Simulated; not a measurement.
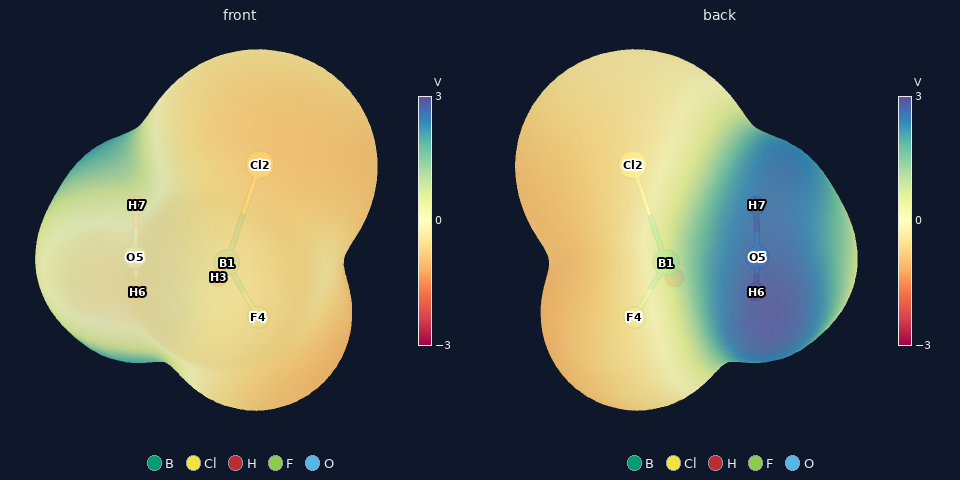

BClFH···H₂O. The molecular electrostatic potential painted on the density surface at 0.001 e/bohr³, seen from the front and from behind; the colour scale runs from red (negative) to blue (positive).

Theory: RKS PBE/def2-SVP.

Input file:

```
crystal:
  periodic: [false, false, false]
  atoms:
    - { symbol: B, position_ang: [0.042304, 0.318366, 0.07713] }
    - { symbol: Cl, position_ang: [-0.070277, 0.629069, 1.87841] }
    - { symbol: H, position_ang: [1.100955, 0.430037, -0.489984] }
    - { symbol: F, position_ang: [-1.098338, 0.188233, -0.582755] }
    - { symbol: O, position_ang: [0.209688, -2.237904, 0.513212] }
    - { symbol: H, position_ang: [-0.690761, -2.456329, 0.197786] }
    - { symbol: H, position_ang: [0.043329, -1.901072, 1.431901] }
basis:
  gaussian: { orbitals: def2-SVP }
hamiltonian:
  xc: pbe
relax:
  f_tol: 0.03
  max_steps: 50
output:
  orbitals: {}
```

Run with:

```sh
dft run input.yaml --threads 1 --pin off --max-ram 2048MiB --backend cpu --events-out ev --progress --plain --runs-dir out
```

The fields are those of the run's last geometry, not of the input's.

Where is the surface potential most negative and most positive?

The most negative region (about −1.0 V) lies over F4, the most positive (about +2.8 V) over H6.

Run time: the PBE/def2-SVP relaxation behind this (7 atoms in its input) needed 7.3 s of wall time on one thread of AMD EPYC 9R45 (Zen 5), with a peak memory of 0.16 GiB. The host was shared, so the time is rough. The program was a development build.
